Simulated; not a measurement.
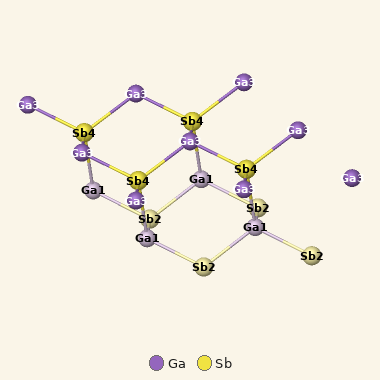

The system is a bilayer of two GaSb sheets of the honeycomb type (4 atoms in the cell); the picture shows the structure at the first grid point; the lower layer is drawn fainter. 
- The upper layer of a bilayer is slid over the lower one; relaxed at each slide: the heights of all atoms; the origin of the map has Sb4 above Ga1.
- Places are given modulo a cell vector. The map is drawn in real space over the plane of the slide.
- Grid: 6 × 6 points; 10 points were computed and 26 follow by symmetry.
- Energies are in mJ/m², from the lowest grid point.
- The relaxed layer distance jumps between some neighbouring points.
- All numbers below come from an electronic-structure code, DFT PBE+D3(BJ), scalar-relativistic, plane waves, PAW. Settings: cutoff 420 eV, k-mesh 6×6×1, gaussian smearing 0.05 eV, no spin polarisation.

Its coordinates:

```yaml
crystal:
  lattice:
    - [4.34917, 0.00000, 0.00000]
    - [-2.17458, 3.76649, 0.00000]
    - [0.00000, 0.00000, 18.91029]
  atoms:
    - { symbol: Ga, position: [0.33333, 0.66667, 0.28024] }
    - { symbol: Sb, position: [0.66667, 0.33333, 0.23797] }
    - { symbol: Ga, position: [0.00000, 0.00000, 0.47009] }
    - { symbol: Sb, position: [0.33333, 0.66667, 0.42975] }
```

Range: slide of the upper layer along the first cell vector from 0.000 to 0.833; slide of the upper layer along the second cell vector from 0.000 to 0.833.

Q: What will the energy surface look like?

A: The lowest grid point is at (0/6, 0/6) of the cell vectors. The highest grid point, (4/6, 2/6) of the cell vectors, lies 305 mJ/m² above the lowest. Facing atoms of the upper layer at the lowest point: Sb above Ga; at the highest: Sb above a hollow, the Ga behind them above Sb. The relaxed distance between the facing planes is 2.83 Å at the lowest and 2.92 Å at the highest point.

| second ↓, first → | 0/6 | 1/6 | 2/6 | 3/6 | 4/6 | 5/6 |
| --- | --- | --- | --- | --- | --- | --- |
| 5/6 | 30 | 68 | 124 | 124 | 68 | 30 |
| 4/6 | 140 | 124 | 252 | 124 | 140 | 137 |
| 3/6 | 217 | 124 | 124 | 217 | 293 | 293 |
| 2/6 | 140 | 68 | 140 | 293 | 305 | 293 |
| 1/6 | 30 | 30 | 137 | 293 | 293 | 137 |
| 0/6 | 0 | 30 | 140 | 217 | 140 | 30 |

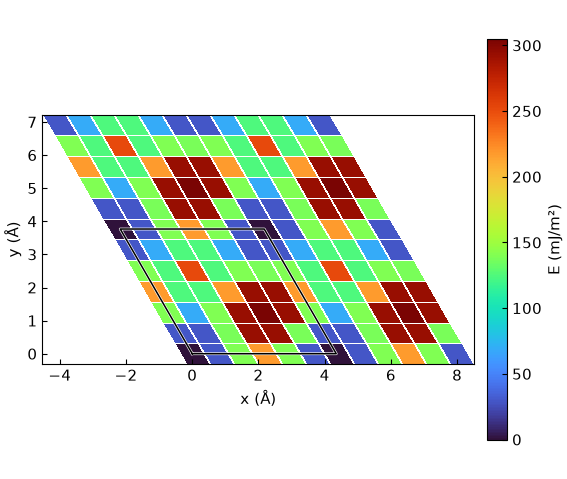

The picture shows one coloured cell a grid point, the outline of one cell of the 2 × 2 shown.

Time for the 10 points that were run: 15 min on 1 thread of Arm Neoverse V2 (shared host).

PAW datasets: the set soft_1.
